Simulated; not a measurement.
# 1T-SnSe2 bilayer (AA) in a perpendicular field

What dipole does a perpendicular field induce in the 1T-SnSe2 bilayer (AA), and does the gap follow? A positive field points along +c.

Calculated with an electronic-structure code; plane-wave DFT, PBE-D3(BJ), built-in PAW.

## Step 1: The starting structure

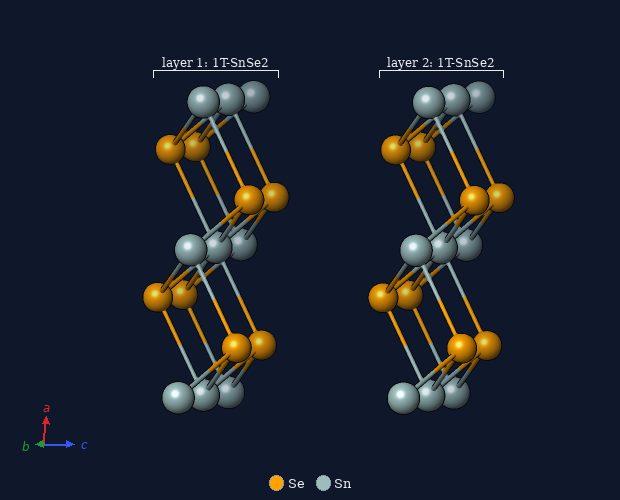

The starting structure, seen from the side, with the c axis across the page (selenium orange, tin teal). 2×2×1 cells are drawn. Some periodic images of atoms are drawn too.

The cell holds 6 atoms: 4 Se and 2 Sn. Its edges and angles: a = 3.870 Å, b = 3.870 Å, c = 45.621 Å, α = 90.0°, β = 90.0°, γ = 120.0°. Regions: layer 1: 1T-SnSe2, 3 atoms (2 Se and 1 Sn); layer 2: 1T-SnSe2, 3 atoms (2 Se and 1 Sn). Vacuum lies along c.

## Step 2: Relaxation

The starting cell is a guess, so the in-plane lattice and the atoms are relaxed first, with the slab cut off from its images along the normal.

The input, input.yaml:

```yaml
crystal:
  lattice:
    - [3.87, 0.0, 0.0]
    - [-1.935, 3.3515183126, 0.0]
    - [0.0, 0.0, 45.6209780866]
  atoms:
    - { symbol: Se, position: [0.6666666667, 0.3333333333, 0.4197630301] }
    - { symbol: Sn, position: [0.0, 0.0, 0.4428937162] }
    - { symbol: Se, position: [0.3333333333, 0.6666666667, 0.4660244022] }
    - { symbol: Se, position: [0.6666666667, 0.3333333333, 0.5339755978] }
    - { symbol: Sn, position: [0.0, 0.0, 0.5571062838] }
    - { symbol: Se, position: [0.3333333333, 0.6666666667, 0.5802369699] }
  periodic: [true, true, false]
kpoints:
  mp_grid: { grid: [12, 12, 1] }
hamiltonian:
  xc: pbe
  dispersion: d3bj
scf:
  occupations: { method: fermi_dirac, width: 0.05 }
  convergence: { dr2_threshold: 1.0e-09 }
relax:
  f_tol: 0.004
  max_steps: 90
  cell: {}
output:
  write_potential: true
  write_density: true
  volumetric_format: npy
```

Run with:

```console
> dft run input.yaml --threads 4 --pin off --max-ram 8192MiB --backend cpu --events-out ev --progress --plain --runs-dir out
```

Numbers of over 12 decimals in the logs are rounded to 6 here.

Output:

```text
Warning: relax.cell: scf.convergence.dr2_threshold = 1e-9 eV is looser than the 1.99989145901e-10 eV advised for a relaxation that steers and ends on the stress (1e-10 eV for each atom of the cell: 6, times the square of relax.cell.stress_2d_tol = 0.05 N/m over 17.3 Å (the atoms' height at the walk's start and 5 Å past either face), 2.887e-2 GPa, over a crystal's default 0.05). What an SCF threshold leaves in a stress goes as its square root, and in the free energy as the threshold itself, and one threshold admits the most on a small cell: [figures from the program's tests cut] Set scf.convergence.dr2_threshold to 1.99989145901e-10 eV or tighter. [rest of the remark cut]
Engine: dft, x86_64-unknown-linux-gnu
Pseudopotentials: kind: paw
Pseudopotential: Se, paw, valence charge 16, recommended cutoff 420 eV (normal), Se.paw
Pseudopotential: Sn, paw, valence charge 14, recommended cutoff 420 eV (normal), Sn.paw
Functional definition: PBE
  parameter kappa = 0.804
  parameter beta = 0.066725
  exchange = pbe_x(kappa = kappa, mu = beta*pi^2/3)
  correlation = pbe_c(beta = beta)
Crystal: 6 atoms, lattice volume = 591.721 Å³
Basis set: ecut = 420 eV, 11673 PW (Γ), exchange–correlation on 54×54×640 points (8 copies of the dense FFT grid, shifted against one another)
Bands: 56, of which v1, the nominal top of the filled ones, is band 46 counted from 1 (45 counted from 0)
Symmetry: 12 space group operations
Space group: P-3m1 (ITA 164), of the structure as read, at distance tolerance 8.4e-5 Å
k-points: 19 of 144
Non-local potential: Se, projectors of the file, l = 0: 2, l = 1: 2, l = 2: 3, l = 3: 1
Non-local potential: Sn, projectors of the file, l = 0: 2, l = 1: 2, l = 2: 2, l = 3: 2
PAW form: soft (Blöchl's): semilocal exchange-correlation on the pseudo side does not see the compensation charge
PAW one-centre angular grid: Se, 590 points (default); XC on 64 Gauss nodes
PAW one-centre angular grid: Sn, 590 points (default); XC on 64 Gauss nodes
Initial density: superposition of atomic densities (neutral atoms: chi_scale 0, normalization atom), corrected by the library's trained network
Initial wavefunctions: pseudopotential atomic-orbital guess
Functional: x = pbe(κ = 0.804, μ = 0.219515), c = pbe(β = 0.066725)
SCF iter   1: F=—  HF=-33922.988709 eV  |F-HF|=—  |Δ(HF+E_count)|=         —  Δρ=1.99e-3  dr2=6.33e-2  ethr=1.77e-3  ⟨swp⟩=14.5  Hψ=6514  notcnv=0  defer=21
preconditioner: auto → LDOS  [insulator: Δε(μ)=0.368 eV  Ē_g=17.060 eV  σ=0.050 eV  W_gap=0.87  n_scr=94 (ndim 8)  ℏωp=11.0 eV  f_vac=0.760  D(μ)=0.07/eV (n_scr^D=2)  ε∞_Penn≈1.4  β→1.0]
SCF iter   2: F=—  HF=-33923.006903 eV  |F-HF|=—  |Δ(HF+E_count)|=   1.82e-2  Δρ=2.11e-3  dr2=1.60e-1  ethr=6.88e-5  ⟨swp⟩=5.2  Hψ=3178  notcnv=0  defer=67
preconditioner: auto → Resta (q_TF=auto, 2.001 Å⁻¹)  ε∞=1.4  [insulator: Δε(μ)=0.389 eV  Ē_g=17.052 eV  σ=0.050 eV  W_gap=0.90  n_scr=94 (ndim 8)  ℏωp=11.0 eV  f_vac=0.761  D(μ)=0.05/eV (n_scr^D=0)  ε∞_Penn≈1.4  vacuum switching on, ρ_ref=2.1e-2 e/Å³  β→0.5]
SCF iter   3: F=—  HF=-33922.975219 eV  |F-HF|=—  |Δ(HF+E_count)|=   3.17e-2  Δρ=3.74e-4  dr2=3.34e-3  ethr=6.88e-5  ⟨swp⟩=4.1  Hψ=2067  notcnv=0  defer=67
SCF iter   4: F=—  HF=-33922.975028 eV  |F-HF|=—  |Δ(HF+E_count)|=   1.92e-4  Δρ=1.75e-4  dr2=2.64e-4  ethr=3.64e-6  ⟨swp⟩=3.4  Hψ=1861  notcnv=0  defer=67
SCF iter   5: F=—  HF=-33922.975101 eV  |F-HF|=—  |Δ(HF+E_count)|=   7.37e-5  Δρ=6.23e-5  dr2=1.57e-5  ethr=2.87e-7  ⟨swp⟩=3.5  Hψ=1954  notcnv=0  defer=67
SCF iter   6: F=—  HF=-33922.975113 eV  |F-HF|=—  |Δ(HF+E_count)|=   1.20e-5  Δρ=1.56e-5  dr2=1.22e-6  ethr=1.70e-8  ⟨swp⟩=3.2  Hψ=2180  notcnv=0  defer=67
SCF iter   7: F=—  HF=-33922.975168 eV  |F-HF|=—  |Δ(HF+E_count)|=   5.48e-5  Δρ=3.73e-6  dr2=8.42e-8  ethr=1.33e-9  ⟨swp⟩=3.3  Hψ=2143  notcnv=0  defer=67
SCF iter   8: F=—  HF=-33922.975168 eV  |F-HF|=—  |Δ(HF+E_count)|=   6.82e-8  Δρ=1.72e-6  dr2=2.13e-8  ethr=9.15e-11  ⟨swp⟩=3.2  Hψ=2253  notcnv=0  defer=67
SCF iter   9: F=—  HF=-33922.975168 eV  |F-HF|=—  |Δ(HF+E_count)|=   8.99e-9  Δρ=4.60e-7  dr2=1.31e-9  ethr=2.31e-11  ⟨swp⟩=3.6  Hψ=2355  notcnv=0  defer=67
SCF iter  10: F=-33922.975168 eV  HF=-33922.975168 eV  |F-HF|=2.04e-10  |Δ(HF+E_count)|=   1.38e-9  Δρ=1.29e-7  dr2=9.08e-11  ethr=1.09e-12  ⟨swp⟩=12.4  Hψ=7896  notcnv=0
SCF 1 converged in 10 iterations: F = -33922.975168 eV  dr2 = 9.08e-11
  greatest PAW one-centre occupation: 1.000 electrons in one spin orbital (limit 2), on the Se atom at site 3 (counted from 0), in its partial waves of l = 2
relax step   1: F+E_penalty+E_count = -33922.97516820 eV  Δ(F+E_penalty+E_count) = +0.000e0 eV  max|allowed force component| = 5.184e0 eV/Å  Δτ_max = 0.0000 Å  P = +35.888 N/m  Ω = 591.721 Å³  fix = [c, alpha, beta]  reactions: c +0.000 N/m  (10 SCF iters, accepted)
Crystal: 6 atoms, lattice volume = 608.603 Å³
Basis set: ecut = 420 eV, 12057 PW (Γ), exchange–correlation on 54×54×640 points (8 copies of the dense FFT grid, shifted against one another)
Initial density: handed on by an earlier stage of this run
Initial wavefunctions: those handed on with the density
iter 1 solved again at ethr=1.74e-4 eV; its pass at ethr=3.10e-3 eV (dr2=1.60e-1 eV) is discarded
SCF iter   1: F=—  HF=-33926.686610 eV  |F-HF|=—  |Δ(HF+E_count)|=         —  Δρ=4.85e-3  dr2=1.58e-1  ethr=1.74e-4  ⟨swp⟩=4.3  Hψ=6515  notcnv=0
preconditioner: auto → Resta (q_TF=auto, 1.991 Å⁻¹)  ε∞=1.7  [insulator: Δε(μ)=0.370 eV  Ē_g=10.393 eV  σ=0.050 eV  W_gap=0.91  n_scr=94 (ndim 8)  ℏωp=8.5 eV  f_vac=0.754  D(μ)=0.05/eV (n_scr^D=0)  ε∞_Penn≈1.7  vacuum switching on, ρ_ref=7.8e-3 e/Å³]
SCF iter   2: F=—  HF=-33926.647620 eV  |F-HF|=—  |Δ(HF+E_count)|=   3.90e-2  Δρ=2.27e-3  dr2=2.02e-2  ethr=1.72e-4  ⟨swp⟩=4.4  Hψ=2048  notcnv=0  defer=6
SCF iter   3: F=—  HF=-33926.647636 eV  |F-HF|=—  |Δ(HF+E_count)|=   1.64e-5  Δρ=1.02e-3  dr2=2.28e-2  ethr=2.20e-5  ⟨swp⟩=3.9  Hψ=2349  notcnv=0  defer=7
SCF iter   4: F=—  HF=-33926.645593 eV  |F-HF|=—  |Δ(HF+E_count)|=   2.04e-3  Δρ=4.98e-4  dr2=4.44e-3  ethr=2.20e-5  ⟨swp⟩=3.0  Hψ=1501  notcnv=0  defer=8
SCF iter   5: F=—  HF=-33926.645385 eV  |F-HF|=—  |Δ(HF+E_count)|=   2.08e-4  Δρ=1.61e-4  dr2=1.95e-4  ethr=4.83e-6  ⟨swp⟩=3.1  Hψ=1650  notcnv=0  defer=8
SCF iter   6: F=—  HF=-33926.645426 eV  |F-HF|=—  |Δ(HF+E_count)|=   4.10e-5  Δρ=4.53e-5  dr2=1.65e-5  ethr=2.12e-7  ⟨swp⟩=3.4  Hψ=2082  notcnv=0  defer=8
SCF iter   7: F=—  HF=-33926.645439 eV  |F-HF|=—  |Δ(HF+E_count)|=   1.30e-5  Δρ=1.15e-5  dr2=8.20e-7  ethr=1.79e-8  ⟨swp⟩=3.7  Hψ=2370  notcnv=0  defer=8
[...]
SCF iter   8: F=—  HF=-33928.158711 eV  |F-HF|=—  |Δ(HF+E_count)|=   2.80e-7  Δρ=2.29e-6  dr2=6.96e-8  ethr=4.16e-10  ⟨swp⟩=3.0  Hψ=2154  notcnv=0  defer=10
SCF iter   9: F=—  HF=-33928.158711 eV  |F-HF|=—  |Δ(HF+E_count)|=   5.19e-9  Δρ=6.79e-7  dr2=4.08e-9  ethr=7.56e-11  ⟨swp⟩=4.0  Hψ=2468  notcnv=0  defer=10
SCF iter  10: F=-33928.158711 eV  HF=-33928.158711 eV  |F-HF|=8.59e-10  |Δ(HF+E_count)|=   4.47e-9  Δρ=1.69e-7  dr2=1.56e-10  ethr=1.09e-12  ⟨swp⟩=11.4  Hψ=7222  notcnv=0
SCF 3 converged in 10 iterations: F = -33928.158711 eV  dr2 = 1.56e-10
relax step   3: F+E_penalty+E_count = -33928.15871141 eV  Δ(F+E_penalty+E_count) = -1.513e0 eV  max|allowed force component| = 1.177e0 eV/Å  Δτ_max = 0.1945 Å  P = +3.280 N/m  Ω = 604.908 Å³  energy of the carried Pulay correction = -1.358e-3 eV  fix = [c, alpha, beta]  reactions: c +0.000 N/m  (10 SCF iters, accepted)
[...]
relax step   4: F+E_penalty+E_count = -33928.45787817 eV  Δ(F+E_penalty+E_count) = -2.992e-1 eV  max|allowed force component| = 1.690e-1 eV/Å  Δτ_max = 0.1941 Å  P = +0.449 N/m  Ω = 596.402 Å³  energy of the carried Pulay correction = -4.855e-4 eV  fix = [c, alpha, beta]  reactions: c +0.000 N/m  (9 SCF iters, accepted)
[...]
relax step   5: F+E_penalty+E_count = -33928.52795466 eV  Δ(F+E_penalty+E_count) = -7.008e-2 eV  max|allowed force component| = 8.181e-2 eV/Å  Δτ_max = 0.1943 Å  P = -0.977 N/m  Ω = 593.357 Å³  energy of the carried Pulay correction = -1.701e-4 eV  fix = [c, alpha, beta]  reactions: c -0.000 N/m  (10 SCF iters, accepted)
[...]
relax step   6: F+E_penalty+E_count = -33928.54534975 eV  Δ(F+E_penalty+E_count) = -1.740e-2 eV  max|allowed force component| = 9.144e-2 eV/Å  Δτ_max = 0.1034 Å  P = -0.567 N/m  Ω = 585.461 Å³  energy of the carried Pulay correction = +6.555e-4 eV  fix = [c, alpha, beta]  reactions: c -0.000 N/m  (9 SCF iters, accepted)
[...]
relax step   7: F+E_penalty+E_count = -33928.54943431 eV  Δ(F+E_penalty+E_count) = -4.085e-3 eV  max|allowed force component| = 1.404e-2 eV/Å  Δτ_max = 0.0505 Å  P = -0.040 N/m  Ω = 580.960 Å³  energy of the carried Pulay correction = +1.131e-3 eV  fix = [c, alpha, beta]  reactions: c -0.000 N/m  (9 SCF iters, accepted)
[...]
relax step   8: F+E_penalty+E_count = -33928.54946135 eV  Δ(F+E_penalty+E_count) = -2.704e-5 eV  max|allowed force component| = 1.623e-3 eV/Å  Δτ_max = 0.0024 Å  P = -0.011 N/m  Ω = 580.987 Å³  energy of the carried Pulay correction = +1.128e-3 eV  fix = [c, alpha, beta]  reactions: c -0.000 N/m  (6 SCF iters, accepted)
Initial wavefunctions: pseudopotential atomic-orbital guess (no wavefunctions were taken with the density)
iter 1 solved again at ethr=5.18e-7 eV; its pass at ethr=3.10e-3 eV (dr2=4.76e-4 eV) is discarded
SCF iter   1: F=—  HF=-33928.548852 eV  |F-HF|=—  |Δ(HF+E_count)|=         —  Δρ=9.00e-6  dr2=1.01e-7  ethr=5.18e-7  ⟨swp⟩=5.8  Hψ=9590  notcnv=0
eigensolver tolerance schedule: the retry pair's looser diagonalisation over-reported the residual by 4698.75 of it (diagonalisation noise at 3.65 of the residual, at the tolerance the schedule requests for it); recorded, not acted on — ethr = c·dr2/N_el stays at c = 1.0e-1
SCF iter   2: F=—  HF=-33928.548874 eV  |F-HF|=—  |Δ(HF+E_count)|=   2.20e-5  Δρ=4.69e-6  dr2=4.81e-8  ethr=1.10e-10  ⟨swp⟩=5.1  Hψ=3409  notcnv=0
SCF iter   3: F=—  HF=-33928.548874 eV  |F-HF|=—  |Δ(HF+E_count)|=   4.19e-8  Δρ=2.15e-6  dr2=1.17e-8  ethr=5.23e-11  ⟨swp⟩=2.8  Hψ=1646  notcnv=0
SCF iter   4: F=—  HF=-33928.548874 eV  |F-HF|=—  |Δ(HF+E_count)|=   1.15e-8  Δρ=6.90e-7  dr2=7.53e-9  ethr=1.27e-11  ⟨swp⟩=2.9  Hψ=1578  notcnv=0
SCF iter   5: F=—  HF=-33928.548874 eV  |F-HF|=—  |Δ(HF+E_count)|=  7.06e-10  Δρ=4.66e-7  dr2=7.70e-9  ethr=8.18e-12  ⟨swp⟩=2.5  Hψ=1322  notcnv=0
SCF iter   6: F=-33928.548874 eV  HF=-33928.548874 eV  |F-HF|=7.35e-10  |Δ(HF+E_count)|=  4.87e-10  Δρ=1.61e-7  dr2=8.27e-10  ethr=1.09e-12  ⟨swp⟩=12.9  Hψ=7751  notcnv=0
SCF 9 converged in 6 iterations: F = -33928.548874 eV  dr2 = 8.27e-10
relax step   9: F+E_penalty+E_count = -33928.54887433 eV  Δ(F+E_penalty+E_count) = +5.870e-4 eV  max|allowed force component| = 1.821e-3 eV/Å  Δτ_max = 0.0000 Å  P = -0.047 N/m  Ω = 580.987 Å³  fix = [c, alpha, beta]  reactions: c -0.000 N/m  stress off target by 4.73e-2 N/m on what of the cell is left free  SCF on the basis re-selected at this cell (its energy is not comparable with the rows above)  (6 SCF iters)
basis re-selected at this cell: Δ(F+E_penalty+E_count) = +5.870e-4 eV, ΔP = -0.037 N/m vs the last step (what re-selecting the basis moved, of the pressure what is left beyond the Pulay correction that the steps carried, after the strain that the cell walked since its last selection, with what the two solves' SCF thresholds leave and, on support functions, any second-order correction that the steps lacked; it is no m [...]
SCF converged after 6 iterations
Free energy (F): -33928.548874 eV
Harris-Foulkes:  -33928.548874 eV  (|F-HF|=7.35e-10)
Internal energy: -33928.548757 eV  (E = F + TS)
E sigma→0 (E₀):  -33928.548816 eV
Entropy (-TS):   -0.000118 eV (-0.020 meV/atom)
Fermi energy:    -5.574238 eV
--- Per-component energies (eV) ---
  E_band       = -3001.109786
  E_kinetic    = 848.156492
  E_local      = -468257.176514  (includes V_loc(G=0)·N_el)
  E_nonlocal   = -2444.745680
  E_hartree    = 233641.995371
  E_xc         = -1178.876563
  E_vxc        = -581.553295  (∫ρ·V_xc dr)
  E_paw        = -15927.426683  (= ΣΔE_a)
  E_vpaw       = 150.231170  (= ΣTr[D̂ρ^β])
  E_aug_tail   = -0.002421  (compensation charges beyond the density's cutoff)
  E_ewald      = 219391.365295
  E_disp       = -1.838053  (pairwise vdW)
  E_smearing   = -0.000118  (= −TS)
  E_closure    = 0.000000  (closes the sum)
  Σ components = -33928.548874   (vs F -33928.548874, Δ=0.00e0)
--- Forces (eV/Å), atoms counted from 1 ---
  atom   1  Se     0.00000000    -0.00000000    -0.00093640
  atom   2  Sn    -0.00000000     0.00000000    -0.00022851
  atom   3  Se    -0.00000000     0.00000000     0.00182055
  atom   4  Se    -0.00000000    -0.00000000    -0.00182055
  atom   5  Sn     0.00000000    -0.00000000     0.00022851
  atom   6  Se    -0.00000000     0.00000000     0.00093640
  max |Σ_I F_I| component: 8.10e-18 eV/Å
--- 2D stress c σ (N/m, compression-positive) ---
       -0.047347       0.000000       0.000000
       -0.000000      -0.047347      -0.000000
        0.000000      -0.000000      -0.000000
  P = ½ c Tr σ = -0.0473 N/m
--- Band table (eV; the first three rows and the last of 19) ---
  k-point 0: bands = [... 42 lower, -6.1574, -6.1574, -6.0382, -6.0382, -4.6735, -3.7886, -2.9089, -2.7978, ... 6 higher]
  k-point 1: bands = [... 42 lower, -6.4315, -6.2605, -6.1086, -5.9652, -4.1750, -3.6612, -2.4899, -2.3979, ... 6 higher]
  k-point 2: bands = [... 42 lower, -7.0788, -6.2253, -6.1383, -5.9402, -3.9310, -3.6327, -2.2097, -1.8405, ... 6 higher]
  k-point 18: bands = [... 42 lower, -7.2738, -7.2738, -6.4872, -6.4872, -4.6056, -3.8656, -1.1573, -1.1573, ... 6 higher]
  the weakly bound empty levels are not read free of the cell's end (no_gap_told)
--- Relaxed structure (8 steps of the walk, 8 accepted, 1 SCFs on fresh bases) ---
  F+E_penalty+E_count = -33928.54887433 eV   max|allowed force component| = 1.821e-3 eV/Å   (the final SCF, on the basis selected at the relaxed cell)
  cell:  # Å, volume = 580.9872 Å³
    - [3.834738, 0, 0]
    - [-1.917369, 3.320980, 0]
    - [0, 0, 45.6209780866]
  atoms:
    - { symbol: Se, position: [0.666667, 0.333333, 0.399346] }
    - { symbol: Sn, position: [-2.157897179932052e-18, -4.3157943598641035e-18, 0.434326] }
    - { symbol: Se, position: [0.333333, 0.666667, 0.469332] }
    - { symbol: Se, position: [0.666667, 0.333333, 0.530668] }
    - { symbol: Sn, position: [2.1578971799320518e-18, 4.3157943598641035e-18, 0.565674] }
    - { symbol: Se, position: [0.333333, 0.666667, 0.600654] }
```

Wall time 4 min (4 threads of Intel Xeon at 2.50GHz (Skylake/Cascade Lake), shared host); peak memory 1.4 GiB; 12 min of CPU time.

The steps of the relaxation:

```tsv
step	energy less that of the first step (eV)	largest force component (eV/Å)	volume (Å³)
1	0.0000	5.1836	591.72
2	-3.6703	2.9305	608.60
3	-5.1835	1.1771	604.91
4	-5.4827	0.1690	596.40
5	-5.5528	0.0818	593.36
6	-5.5702	0.0914	585.46
7	-5.5743	0.0140	580.96
8	-5.5743	0.0016	580.99
9*	-5.5737	0.0018	580.99
```

Relaxation steps marked * repeat the geometry before them on a plane-wave basis chosen anew for their cell, so energy and pressure can jump there.

Forces are held to the 12 operations that the run works with; a distortion that breaks them can't arise in this run.

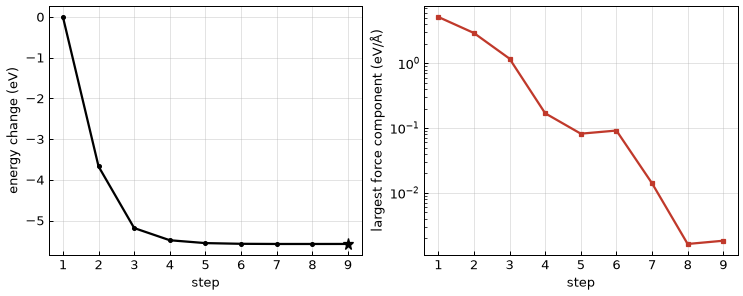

Energy and largest force along the relaxation. Stars mark steps on a basis chosen anew.

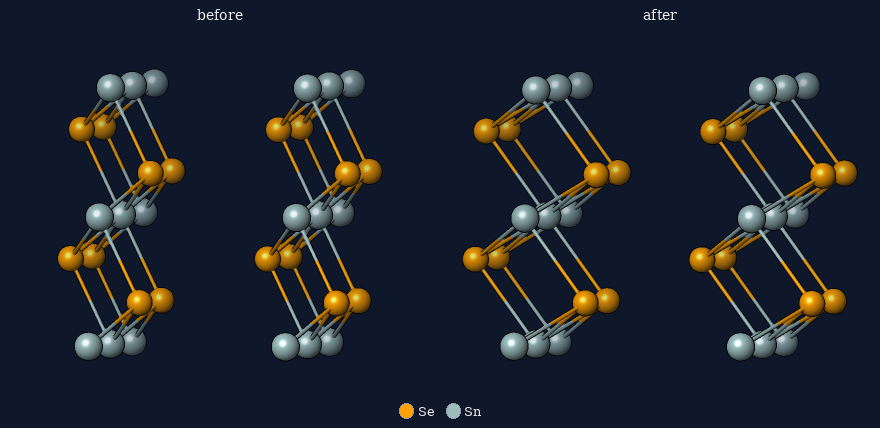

Before and after, at one scale.

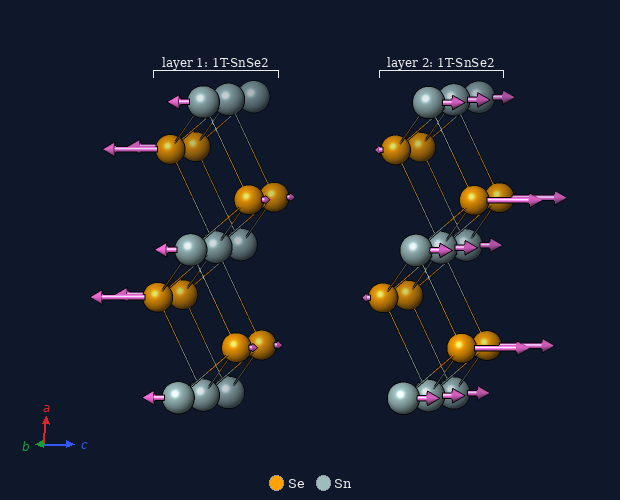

Displacements in the relaxation, exaggerated, measured against the changing cell; the longest in the cell stands for 0.93 Å. 2×2×1 cells are drawn. Some periodic images of atoms are drawn too.

```tsv
cell as run	before	after	change
a (Å)	3.870	3.835	-0.9 %
b (Å)	3.870	3.835	-0.9 %
```

The atoms that moved most (Å, along periodic axes as changes of fractional coordinates times the final cell, across vacuum about the mean position):

```tsv
atom	dx	dy	dz	length
Se1	0.000	0.000	-0.931	0.931
Se6	0.000	0.000	0.931	0.931
Sn5	0.000	0.000	0.391	0.391
Sn2	0.000	0.000	-0.391	0.391
Se3	0.000	0.000	0.151	0.151
Se4	0.000	0.000	-0.151	0.151
```

Final coordinates:

```xyz
6
Lattice="3.8347 0.0000 0.0000 -1.9174 3.3210 0.0000 0.0000 0.0000 45.6210" Properties=species:S:1:pos:R:3
Se    1.9174    1.1070   18.2186
Sn    0.0000    0.0000   19.8144
Se    0.0000    2.2140   21.4114
Se    1.9174    1.1070   24.2096
Sn    0.0000    0.0000   25.8066
Se    0.0000    2.2140   27.4024
```

This step gave:

| Quantity | Value |
| --- | --- |
| energy at zero smearing | -33928.5488 eV |

The lattice constant a goes from 3.870 to 3.835 Å.

[end of part 1 of 2]

[Logs are printed without paths, hosts, clocks, repeated set-up lines and the standing remarks that a program may print on its own settings, such as how far it seeks lower states.]

[Hosts, paths, dates, database ids (printed as entryN), source tags and the programs' standing remarks are cut or masked in the printed files.]

[Maps of the electrostatic potential energy from the program leave out the sawtooth potential of an applied field or a dipole correction, so their vacuum need not be flat; planar profiles and work functions include it.]
